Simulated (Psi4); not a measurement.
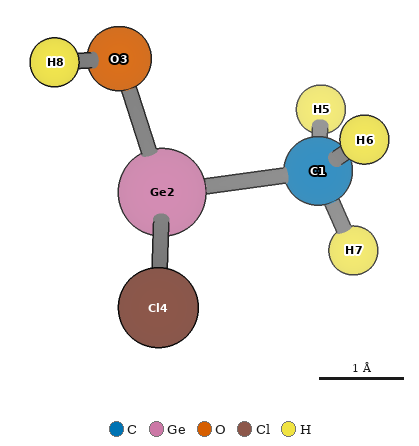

Fig. 1: The input geometry (ball-and-stick view, seen at a tilt; atoms are numbered from 1 in the order of the input). Sticks mark near contacts.

Single-point calculation of CH$_{4}$ClGeO (charge +1)

- system: CH$_{4}$ClGeO, charge +1
- method: B3LYP/6-31G*, RKS (Psi4 1.11)

The geometry is that of the parent species in another charge or spin state. The geometry comes from this level: PBE0-D4/def2-TZVP.

### Input file (input.inp)
```
memory 1600 MB

molecule system {
  1 1
  C      0.070000     1.235100    -0.045900
  Ge    -0.661500    -0.553500     0.272700
  O      0.714600    -1.504600     0.880000
  Cl    -1.247100    -1.432100    -1.639400
  H      0.419500     1.652400     0.898100
  H      0.906900     1.122600    -0.737600
  H     -0.694800     1.876200    -0.480900
  H      0.584600    -2.453200     0.797100
  units angstrom
  symmetry c1
  no_reorient
  no_com
}

set globals {
  basis                6-31G*
  puream               true
  e_convergence        1e-09
  d_convergence        1e-08
  scf_type             pk
  dft_radial_points    99
  dft_spherical_points 590
}

result, w = energy("b3lyp", return_wfn=True)
oeprop(w, "MULLIKEN_CHARGES", "DIPOLE", "MAYER_INDICES")
```

Run as:
```bash
psi4 -n 1 input.inp input.out
```

### The program's output
```
Psi4 1.11 release

   => Loading Basis Set <=

    Name: 6-31G*
    Role: ORBITAL
    Keyword: BASIS

         ---------------------------------------------------------
                                   SCF
                              RKS Reference
                        1 Threads,   1525 MiB Core
         ---------------------------------------------------------

  ==> Geometry <==

    Molecular point group: c1
    Full point group: C1

    Geometry (in Angstrom), charge = 1, multiplicity = 1:

       Center              X                  Y                   Z               Mass
    ------------   -----------------  -----------------  -----------------  -----------------
         C            0.070000000000     1.235100000000    -0.045900000000    12.000000000000
         GE          -0.661500000000    -0.553500000000     0.272700000000    73.921177761000
         O            0.714600000000    -1.504600000000     0.880000000000    15.994914619570
         CL          -1.247100000000    -1.432100000000    -1.639400000000    34.968852682000
         H            0.419500000000     1.652400000000     0.898100000000     1.007825032230
         H            0.906900000000     1.122600000000    -0.737600000000     1.007825032230
         H           -0.694800000000     1.876200000000    -0.480900000000     1.007825032230
         H            0.584600000000    -2.453200000000     0.797100000000     1.007825032230

  Running in c1 symmetry.

  Rotational constants: A =      0.13994  B =      0.05960  C =      0.04907 [cm^-1]
  Rotational constants: A =   4195.43919  B =   1786.73071  C =   1470.98430 [MHz]
  Nuclear repulsion =  363.285753670846702

  Charge       = 1
  Multiplicity = 1
  Electrons    = 66
  Nalpha       = 33
  Nbeta        = 33

  ==> Algorithm <==

  SCF Algorithm Type is PK.
  DIIS enabled.
  MOM disabled.
  Fractional occupation disabled.
  Guess Type is SAD.
  Energy threshold   = 1.00e-09
  Density threshold  = 1.00e-08
  Integral threshold = 1.00e-12

  ==> Primary Basis <==

  Basis Set: 6-31G*
    Blend: 6-31G*
    Number of shells: 40
    Number of basis functions: 86
    Number of Cartesian functions: 92
    Spherical Harmonics?: true
    Max angular momentum: 2

  ==> DFT Potential <==

   => LibXC <=

    Version 7.1.2

   => Composite Functional: B3LYP <=

    B3LYP Hyb-GGA Exchange-Correlation Functional

    Deriv               =              1
    GGA                 =           TRUE
    Meta                =          FALSE

    Exchange Hybrid     =           TRUE
    MP2 Hybrid          =          FALSE

   => Exchange Functionals <=

    0.0800   Slater exchange
    0.7200         Becke 88

   => Exact (HF) Exchange <=

    0.2000               HF

   => Correlation Functionals <=

    0.1900   Vosko, Wilk & Nusair (VWN5_RPA)
    0.8100   Lee, Yang & Parr

   => LibXC Density Thresholds  <==

    XC_HYB_GGA_XC_B3LYP:  1.00E-15

   => Molecular Quadrature <=

    Radial Scheme          =       TREUTLER
    Pruning Scheme         =           NONE
    Nuclear Scheme         =       TREUTLER

    Blocking Scheme        =         OCTREE
    BS radius alpha        =              1
    Pruning alpha          =              1
    Radial Points          =             99
    Spherical Points       =            590
    Total Points           =         443042
    Total Blocks           =           3171
    Max Points             =            256
    Max Functions          =             83
    Weights Tolerance      =       1.00E-15

  ==> Integral Setup <==

  Using in-core PK algorithm.
   Calculation information:
      Number of atoms:                   8
      Number of AO shells:              40
      Number of primitives:            116
      Number of atomic orbitals:        92
      Number of basis functions:        86

      Integral cutoff                 1.00e-12
      Number of threads:                 1

  Performing in-core PK
  Using 13998822 doubles for integral storage.
  We computed 294721 shell quartets total.
  Whereas there are 336610 unique shell quartets.

  ==> DiskJK: Disk-Based J/K Matrices <==

    J tasked:                  Yes
    K tasked:                  Yes
    wK tasked:                  No
    Memory [MiB]:              417
    Schwarz Cutoff:          1E-12

  Cached 50.0% of DFT collocation blocks in 0.385 [GiB].

  Minimum eigenvalue in the overlap matrix is 1.9109405408E-02.
  Reciprocal condition number of the overlap matrix is 4.0216127833E-03.
    Using symmetric orthogonalization.

  ==> Pre-Iterations <==

  SCF Guess: Superposition of Atomic Densities via on-the-fly atomic UHF (no occupation information).

   -------------------------
    Irrep   Nso     Nmo
   -------------------------
     A         86      86
   -------------------------
    Total      86      86
   -------------------------

  ==> Iterations <==

                        Total Energy        Delta E     RMS |[F,P]|

   @RKS iter SAD: -2649.02866838402178   -2.64903e+03   0.00000e+00
   @RKS iter   1: -2650.96426040449160   -1.93559e+00   3.18488e-02 DIIS/ADIIS
   @RKS iter   2: -2649.06800538982725    1.89626e+00   5.14977e-02 DIIS/ADIIS
   @RKS iter   3: -2652.38831898534954   -3.32031e+00   3.79011e-03 DIIS/ADIIS
   @RKS iter   4: -2652.38505059436511    3.26839e-03   2.91057e-03 DIIS/ADIIS
   @RKS iter   5: -2652.42137783214002   -3.63272e-02   3.86718e-04 DIIS/ADIIS
   @RKS iter   6: -2652.42154332068367   -1.65489e-04   2.80746e-04 DIIS/ADIIS
   @RKS iter   7: -2652.42182667346879   -2.83353e-04   4.88549e-05 DIIS
   @RKS iter   8: -2652.42183726209259   -1.05886e-05   1.61583e-05 DIIS
   @RKS iter   9: -2652.42183861350486   -1.35141e-06   3.05998e-06 DIIS
   @RKS iter  10: -2652.42183867534368   -6.18388e-08   9.72530e-07 DIIS
   @RKS iter  11: -2652.42183868110169   -5.75801e-09   1.41493e-07 DIIS
   @RKS iter  12: -2652.42183868127995   -1.78261e-10   3.73518e-08 DIIS
   @RKS iter  13: -2652.42183868129314   -1.31877e-11   9.93097e-09 DIIS
  Energy and wave function converged.

  ==> Post-Iterations <==

   Electrons on quadrature grid:
      Ntotal   =   66.0000007812 ; deviation = 7.812e-07

    Orbital Energies [Eh]
    ---------------------

    Doubly Occupied:

       1A   -399.041409     2A   -101.744947     3A    -50.114563
       4A    -44.640223     5A    -44.637972     6A    -44.637046
       7A    -19.402732     8A    -10.422576     9A     -9.675910
      10A     -7.438110    11A     -7.430401    12A     -7.428950
      13A     -6.545758    14A     -4.720350    15A     -4.714947
      16A     -4.711950    17A     -1.523163    18A     -1.521190
      19A     -1.519326    20A     -1.515913    21A     -1.514253
      22A     -1.230179    23A     -1.032333    24A     -0.935806
      25A     -0.779143    26A     -0.688415    27A     -0.642938
      28A     -0.633466    29A     -0.598086    30A     -0.579095
      31A     -0.566968    32A     -0.532885    33A     -0.526845

    Virtual:

      34A     -0.392755    35A     -0.201396    36A     -0.190831
      37A     -0.139813    38A     -0.107123    39A     -0.064120
      40A     -0.050730    41A     -0.045390    42A     -0.000733
      43A      0.008201    44A      0.058646    45A      0.075915
      46A      0.181130    47A      0.203918    48A      0.209369
      49A      0.262027    50A      0.294570    51A      0.315058
      52A      0.327704    53A      0.404973    54A      0.443752
      55A      0.460510    56A      0.504075    57A      0.553706
      58A      0.658939    59A      0.662392    60A      0.674867
      61A      0.681918    62A      0.689751    63A      0.709819
      64A      0.748706    65A      0.774106    66A      0.806009
      67A      0.836447    68A      0.960170    69A      0.970665
      70A      1.004924    71A      1.298283    72A      1.459562
      73A      1.484089    74A      1.536432    75A      1.646341
      76A      1.684483    77A      1.857431    78A      1.978012
      79A      2.021499    80A      2.087843    81A      2.213573
      82A      3.080956    83A      3.105982    84A      3.125172
      85A      3.198242    86A      3.222340

    Final Occupation by Irrep:
              A
    DOCC [    33 ]
    NA   [    33 ]
    NB   [    33 ]

  @RKS Final Energy: -2652.42183868129314

   => Energetics <=

    Nuclear Repulsion Energy =            363.2857536708467023
    One-Electron Energy =               -4394.4293860259913345
    Two-Electron Energy =                1477.3884713542861391
    DFT Exchange-Correlation Energy =     -98.6666776804344750
    Empirical Dispersion Energy =           0.0000000000000000
    VV10 Nonlocal Energy =                  0.0000000000000000
    Total Energy =                      -2652.4218386812931385

Computation Completed

Properties will be evaluated at   0.000000,   0.000000,   0.000000 [a0]

Properties computed using the SCF density matrix

 Multipole Moments:

 ------------------------------------------------------------------------------------
     Multipole            Electronic (a.u.)      Nuclear  (a.u.)        Total (a.u.)
 ------------------------------------------------------------------------------------

 L = 1.  Multiply by 2.5417464519 to convert [e a0] to [Debye]
 Dipole X            :         65.0918569          -66.1700831           -1.0782262
 Dipole Y            :         83.4169765          -84.0661674           -0.6491910
 Dipole Z            :         22.8895131          -22.4917093            0.3978038
 Magnitude           :                                                    1.3199502

 ------------------------------------------------------------------------------------

	total time  =         11 seconds =       0.18 minutes

Properties will be evaluated at   0.000000,   0.000000,   0.000000 [a0]
OEProp: No title given, name of density matrix used for the following properties is 'SCF density'

 Multipole Moments:

 ------------------------------------------------------------------------------------
     Multipole            Electronic (a.u.)      Nuclear  (a.u.)        Total (a.u.)
 ------------------------------------------------------------------------------------

 L = 1.  Multiply by 2.5417464519 to convert [e a0] to [Debye]
 Dipole X            :         65.0918569          -66.1700831           -1.0782262
 Dipole Y            :         83.4169765          -84.0661674           -0.6491910
 Dipole Z            :         22.8895131          -22.4917093            0.3978038
 Magnitude           :                                                    1.3199502

 ------------------------------------------------------------------------------------
  Mulliken Charges: (a.u.)
   Center  Symbol    Alpha    Beta     Spin     Total
       1     C     3.26005  3.26005  0.00000 -0.52010
       2    GE    15.64168 15.64168  0.00000  0.71664
       3     O     4.26706  4.26706  0.00000 -0.53412
       4    CL     8.48240  8.48240  0.00000  0.03519
       5     H     0.36506  0.36506  0.00000  0.26988
       6     H     0.35768  0.35768  0.00000  0.28464
       7     H     0.36680  0.36680  0.00000  0.26639
       8     H     0.25926  0.25926  0.00000  0.48148

   Total alpha = 33.00000, Total beta = 33.00000, Total charge =  1.00000

  Mayer Bond Indices:

  Irrep: 1 Size: 8 x 8

                 1                   2                   3                   4                   5

    1     0.00000000000000     0.95578462847799     0.04228620495695     0.06755669569242     0.89407630245449
    2     0.95578462847799     0.00000000000000     1.25865226613450     1.22138787461534     0.01259738613179
    3     0.04228620495695     1.25865226613450     0.00000000000000     0.07831809373252     0.00066386810126
    4     0.06755669569242     1.22138787461534     0.07831809373252     0.00000000000000     0.00570376700786
    5     0.89407630245449     0.01259738613179     0.00066386810126     0.00570376700786     0.00000000000000
    6     0.86991598404288     0.02635727720599     0.00579419489181     0.00349724591779    -0.00739133895741
    7     0.89778035535128     0.01239545688940     0.00275147326437     0.00033751181855    -0.00755021474407
    8     0.00318713882246     0.01708686791464     0.71625376390324     0.00245075474712    -0.00004962833151

                 6                   7                   8

    1     0.86991598404288     0.89778035535128     0.00318713882246
    2     0.02635727720599     0.01239545688940     0.01708686791464
    3     0.00579419489181     0.00275147326437     0.71625376390324
    4     0.00349724591779     0.00033751181855     0.00245075474712
    5    -0.00739133895741    -0.00755021474407    -0.00004962833151
    6     0.00000000000000    -0.00741487021513    -0.00014228490017
    7    -0.00741487021513     0.00000000000000     0.00053094634358
    8    -0.00014228490017     0.00053094634358     0.00000000000000

  Atomic Valences:

 #  #
 Irrep: 1
      1:    3.730587309798479
      2:    3.504261757369650
      3:    2.104719864984651
      4:    1.379251943531610
      5:    0.898050141662405
      6:    0.890616207985766
      7:    0.898830658707978
      8:    0.739317558499378

    Psi4 run time: 0:00:11.51
```

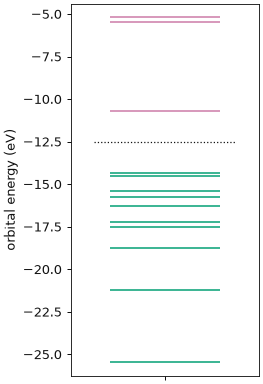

Fig. 2: Orbital energies near the frontier; the dotted line parts filled from empty levels, and levels within 0.02 eV of each other stand side by side. Highest filled −14.34 eV, lowest empty −10.69 eV, 3.65 eV apart.

### Key numbers

- outcome: converged
- total energy: −2652.421839 hartree
- basis functions: 86
- HOMO: −14.34 eV
- LUMO: −10.69 eV
- hardware: 1 thread of Intel Xeon (Granite Rapids), 32 GiB of memory available, shared host
- wall time: 13 s
- peak memory: 0.75 GiB
